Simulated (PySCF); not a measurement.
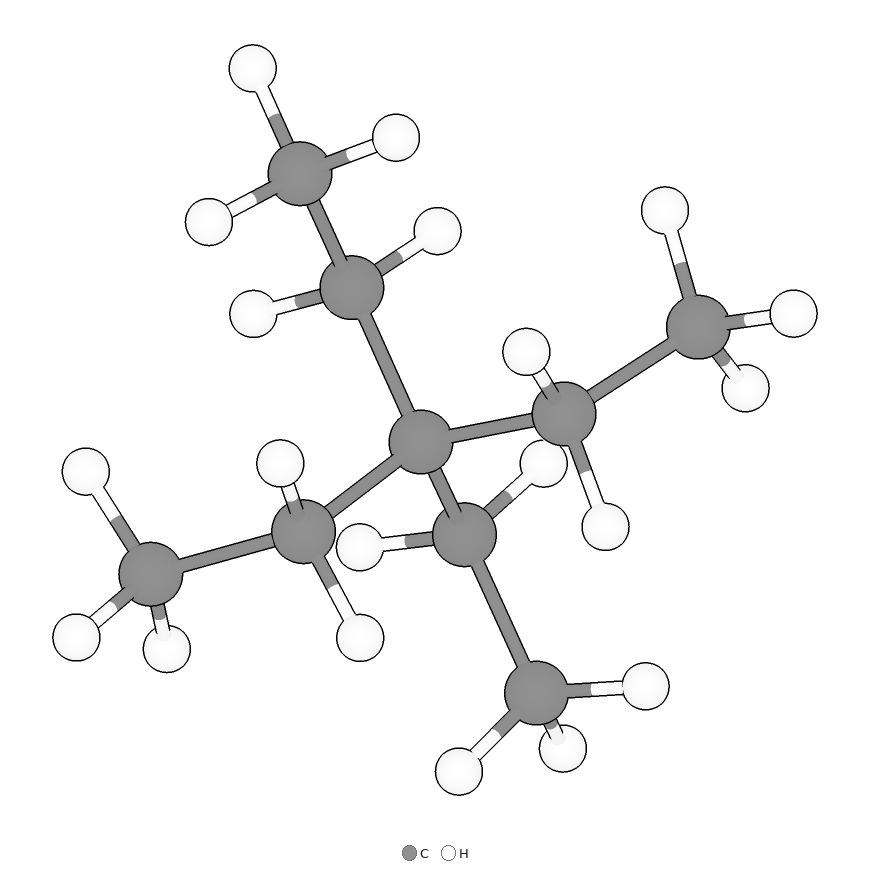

(Drawn from a calculation with PySCF.)

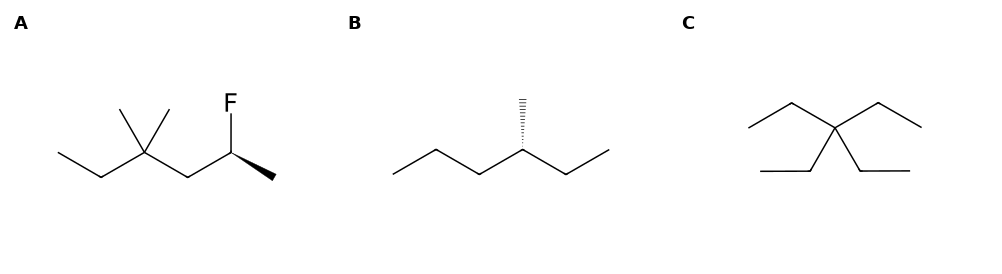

### Which structural formula matches the 3D model?

C, `CCC(CC)(CC)CC`.

Run times: 3 timed runs behind this (inputs of 23 to 29 atoms) needed 2.4 to 9 min of wall time each, on one thread (processor not recorded).
